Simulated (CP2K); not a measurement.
**BPH3Cl (SMILES PBCl) at PM6**

What is the vertical ionisation energy of BPH3Cl at PM6? 

The results are computed with CP2K 2026.2.

1 further run of the same task is left out (set aside as unsound or not needed).

## (1) The system as given

BPH3Cl has 6 atoms, charge 0, and is taken as a singlet. As SMILES, `PBCl`. The shape is that of a GFN2-xTB optimisation. This is one conformer, not always the lowest.

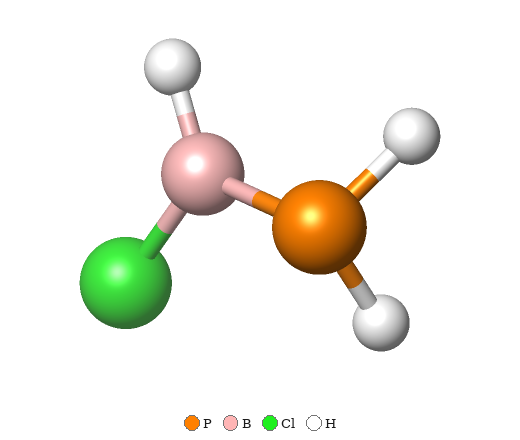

The structure, seen from a chosen angle (phosphorus orange, boron pink, chlorine green, hydrogen white).

## (2) The energy at PM6

File qs.inp:

```
&FORCE_EVAL
   METHOD QUICKSTEP
   &DFT
      # Quickstep
      &QS
         METHOD PM6
         EPS_DEFAULT 1.0E-10
         &SE
            &COULOMB
               CUTOFF [angstrom] 50
               RC_RANGE [angstrom] 0
            &END
            &EXCHANGE
               CUTOFF [angstrom] 50
               RC_RANGE [angstrom] 0
            &END
         &END
      &END
      # cluster boundary conditions
      &POISSON
         PERIODIC NONE
         POISSON_SOLVER ANALYTIC
      &END
      &SCF
         SCF_GUESS ATOMIC
         EPS_SCF 1.0E-06
         MAX_SCF 40
         &OT
            MINIMIZER DIIS
            PRECONDITIONER FULL_SINGLE_INVERSE
         &END
         &OUTER_SCF
            EPS_SCF 1.0E-06
            MAX_SCF 5
         &END
      &END
      &PRINT
         &MOMENTS
            PERIODIC F
            REFERENCE COM
            MAX_MOMENT 1
         &END
         &MO_CUBES
            NLUMO 3
            NHOMO -1
            WRITE_CUBE F
         &END
         &HIRSHFELD OFF
         &END
      &END
   &END
   &SUBSYS
      &CELL
         ABC 13 13.6 12
         PERIODIC NONE
      &END
      &COORD
         P     -0.377850     0.516840    -0.948490
         B      0.665420    -0.279920     0.403140
         Cl     0.669800    -1.964800     0.589550
         H     -1.530850    -0.233270    -0.840970
         H     -0.846400     1.603250    -0.239160
         H      1.419880     0.357890     1.035930
      &END
      &TOPOLOGY
         &CENTER_COORDINATES
         &END
      &END
   &END
&END

&GLOBAL
   PROJECT qs
   RUN_TYPE ENERGY
   PRINT_LEVEL MEDIUM
&END
```

The run is started by

```sh
OMP_NUM_THREADS=1 cp2k.psmp -i qs.inp -o qs.out
```

Log (excerpt; [...] marks lines left out):

```text
CP2K| version string:                                       CP2K version 2026.2
[...]
 GLOBAL| Method name                                                        CP2K
[...]
 GLOBAL| Run type                                                         ENERGY
[...]
                             - Atoms:                                          6
[...]
                             - Spherical basis functions:                     25
[...]
 Number of electrons:                                                         18
[...]
     1 OT DIIS     0.80E-01    0.0     0.25962435       -15.6114526016 -1.56E+01
[...]
    14 OT DIIS     0.80E-01    0.0     0.00000067       -18.0941861314 -4.32E-11
  *** SCF run converged in    14 steps ***
  Core-core repulsion energy [eV]:                            652.57852588932622
  Core Hamiltonian energy [eV]:                              -768.64888271487132
  Two-electron integral energy [eV]:                         -752.59497513546819
  Electronic energy [eV]:                                   -1144.94637028260559
  Total energy [eV]:                                         -492.36784439327920
  Atomic reference energy [eV]:                               493.05159499930585
  Heat of formation [kcal/mol]:                                15.76766480463715
[...]
 SE_DIPOLE| Moment [Debye]          1.27350638      -0.68822959      -1.01339247
 SE_DIPOLE| Derivative [a.u.]       0.00000000       0.00000000       0.00000000
 *** WARNING in qs_scf_post_se.F:140 :: Printing of MO cube files not ***
 *** implemented for Semi-Empirical method.                           ***
 ENERGY| Total FORCE_EVAL ( QS ) energy [hartree]            -18.094186131391783
[...]
```

It took 1 s on 1 thread of Arm Neoverse N1, shared host; peak memory 0.14 GiB.

## (3) The doublet cation at the same level

File qs.inp:

```
&GLOBAL
  PROJECT qs
  RUN_TYPE ENERGY
  PRINT_LEVEL MEDIUM
&END GLOBAL

&FORCE_EVAL
  METHOD Quickstep
  &DFT
    CHARGE 1
    MULTIPLICITY 2
    SPIN_POLARIZED T
    &QS
      METHOD PM6
      EPS_DEFAULT 1.0E-10
      &SE
        &COULOMB
          CUTOFF [angstrom] 50
          RC_RANGE [angstrom] 0
        &END COULOMB
        &EXCHANGE
          CUTOFF [angstrom] 50
          RC_RANGE [angstrom] 0
        &END EXCHANGE
      &END SE
    &END QS
    &POISSON
      PERIODIC NONE
      POISSON_SOLVER ANALYTIC
    &END POISSON
    ! SCF settings
    &SCF
      SCF_GUESS ATOMIC
      EPS_SCF 1.0E-06
      MAX_SCF 100
      ADDED_MOS 8
      &DIAGONALIZATION
        ALGORITHM STANDARD
      &END DIAGONALIZATION
      &MIXING
        METHOD DIRECT_P_MIXING
        ALPHA 0.4
      &END MIXING
    &END SCF
    ! extra output
    &PRINT
      &MOMENTS
        PERIODIC F
        REFERENCE COM
        MAX_MOMENT 1
      &END MOMENTS
      &MO ON
        ENERGIES T
        OCCUPATION_NUMBERS T
        NDIGITS 6
        &EACH
          QS_SCF 0
        &END EACH
        ADD_LAST NUMERIC
      &END MO
      &HIRSHFELD OFF
      &END HIRSHFELD
    &END PRINT
  &END DFT
  &SUBSYS
    ! box in angstrom
    &CELL
      ABC [angstrom] 13 13.6 12
      PERIODIC NONE
    &END CELL
    &COORD
      P     -0.377850     0.516840    -0.948490
      B      0.665420    -0.279920     0.403140
      Cl     0.669800    -1.964800     0.589550
      H     -1.530850    -0.233270    -0.840970
      H     -0.846400     1.603250    -0.239160
      H      1.419880     0.357890     1.035930
    &END COORD
    &TOPOLOGY
      &CENTER_COORDINATES
      &END CENTER_COORDINATES
    &END TOPOLOGY
  &END SUBSYS
&END FORCE_EVAL
```

The run is started by

```sh
OMP_NUM_THREADS=1 cp2k.psmp -i qs.inp -o qs.out
```

Log (excerpt; [...] marks lines left out):

```text
CP2K| version string:                                       CP2K version 2026.2
[...]
 GLOBAL| Method name                                                        CP2K
[...]
 GLOBAL| Run type                                                         ENERGY
[...]
                             - Atoms:                                          6
[...]
                             - Spherical basis functions:                     25
[...]
 Number of electrons:                                                          9
[...]
     1 P_Mix/Diag. 0.40E+00    0.0     0.39247010       -16.0514103558 -1.61E+01
[...]
    24 DIIS/Diag.  0.17E-06    0.0     0.00000064       -17.7421993795 -7.88E-12
  *** SCF run converged in    24 steps ***
  Core-core repulsion energy [eV]:                            652.57852588932622
  Core Hamiltonian energy [eV]:                              -730.59450383848480
  Two-electron integral energy [eV]:                         -809.54763965184657
  Electronic energy [eV]:                                   -1135.36832366440808
  Total energy [eV]:                                         -482.78979777508187
  Atomic reference energy [eV]:                               493.05159499930585
  Heat of formation [kcal/mol]:                               236.64268447962124
[...]
 SE_DIPOLE| Moment [Debye]          2.21688581      -3.76460820       1.79508425
 SE_DIPOLE| Derivative [a.u.]       0.00000000       0.00000000       0.00000000
 ENERGY| Total FORCE_EVAL ( QS ) energy [hartree]            -17.742199379498253
[...]
```

Run time: 0.51 s. Hardware: 1 thread of Arm Neoverse N1, shared host; peak memory 0.14 GiB.

## (4) Outcome

At PM6:

| quantity | value |
| --- | --- |
| singlet BPH3Cl: total energy | -18.09419 Eh |
| singlet BPH3Cl: dipole moment | 1.77 D |
| singlet BPH3Cl: heat of formation | 15.8 kcal/mol |
| doublet cation: total energy | -17.74220 Eh |
| doublet cation: HOMO energy (highest over α and β) | -15.71 eV |
| doublet cation: LUMO energy (lowest over α and β) | -9.34 eV |
| doublet cation: heat of formation | 236.6 kcal/mol |
| vertical ionisation energy (to the doublet cation) | 9.578 eV |

**Reading.** The vertical ionisation energy comes to 9.58 eV (924 kJ/mol).
